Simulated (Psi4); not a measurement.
# Single-point calculation of SiH3O (charge +1)

The run: single-point calculation of SiH3O, charge +1, multiplicity 2. Method and program: CASSCF/6-31G, ROHF, DKH2 (Psi4 1.11).

The geometry comes from this level: GFN2-xTB.

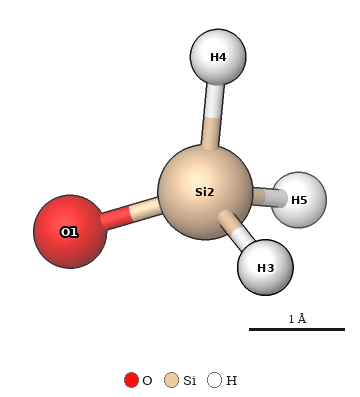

The structure (ball-and-stick view, seen at a tilt; atoms are numbered from 1 in the order of the input). Bond lengths as drawn: H–Si 1.49 to 1.50 Å and O–Si 1.53 Å.

### Input file (calc.py)
```python
import psi4

psi4.set_memory(1600000000)
psi4.set_num_threads(1)
psi4.set_output_file('psi4.out', False)

geom = psi4.geometry("""
1 2
O
Si 1 1.5302
H 2 1.489553 1 115.31641
H 2 1.49436 3 104.5891 1 126.66222
H 2 1.495831 3 104.18118 4 107.30643
units angstrom
symmetry c1
""")

psi4.set_options({
    'basis': '6-31G',
    'reference': 'rohf',
    'scf_type': 'pk',
    'restricted_docc': [11],
    'mcscf_type': 'conv',
    'mcscf_algorithm': 'ts',
    'mcscf_maxiter': 60,
    'active': [3],
    'num_roots': 3,
    'avg_states': [0, 1, 2],
    'nat_orbs': True,
    'mcscf_r_convergence': 0.0001,
    'mcscf_e_convergence': 1e-07,
    'relativistic': 'dkh',
    'dkh_order': 2,
})

energy_value, wavefunction = psi4.energy('casscf', molecule=geom, return_wfn=True)
print(f'casscf energy: {energy_value:.10f} Eh')
for k, v in sorted(psi4.core.scalar_variables().items()):
    print(f'{k:45s} {v:18.10f}')
```

Run on 1 thread of Intel Xeon (Sapphire Rapids), 192 GiB of memory available, shared host.

Command:
```bash
python calc.py
```

### The program's output
```
-----------------------------------------------------------------------
                               Psi4 1.11 release

    h
    h
    h

    -----------------------------------------------------------------------

    Memory:     1.5 GiB
    Threads:    1
                ecpint, einsums, f̶o̶r̶t̶e̶, gauxc, gcp, g̶d̶m̶a̶, geometric, g̶p̶u̶_̶d̶f̶c̶c̶,
                i̶n̶t̶e̶g̶r̶a̶t̶o̶r̶x̶x̶, i̶p̶i̶, libefp, m̶d̶i̶, m̶p̶2̶d̶, m̶r̶c̶c̶, ooo,
                o̶p̶e̶n̶f̶e̶r̶m̶i̶o̶n̶p̶s̶i̶4̶, pcmsolver, p̶s̶i̶4̶f̶o̶c̶k̶c̶i̶, p̶s̶i̶x̶a̶s̶,
                p̶y̶e̶i̶n̶s̶u̶m̶s̶, r̶e̶s̶p̶, s̶i̶m̶i̶n̶t̶, s̶n̶s̶m̶p̶2̶,
                v̶2̶r̶d̶m̶_̶c̶a̶s̶s̶c̶f̶
```

### Standard output
```
Traceback (most recent call last):
  [frames left out]
qcelemental.exceptions.ValidationError: Inconsistent or unspecified chg/mult: sys chg: None, frag chg: [1.0], sys mult: None, frag mult: [2]
```

### What the run reported

| quantity | value |
| --- | --- |
| outcome | refused by the program |

Some settings of this run were drawn to be unusual or wrong (charge set to 1 (from 0)). The program refused the input: “qcelemental.exceptions.ValidationError: Inconsistent or unspecified chg/mult: sys chg: None, frag chg: [1.0], sys mult: None, frag mult: [2]”

Cost: the Psi4 run behind this (5 atoms in its input) lasted 1.4 s of wall time on one thread of Intel Xeon Platinum 8488C (Sapphire Rapids). The machine was shared with other jobs.
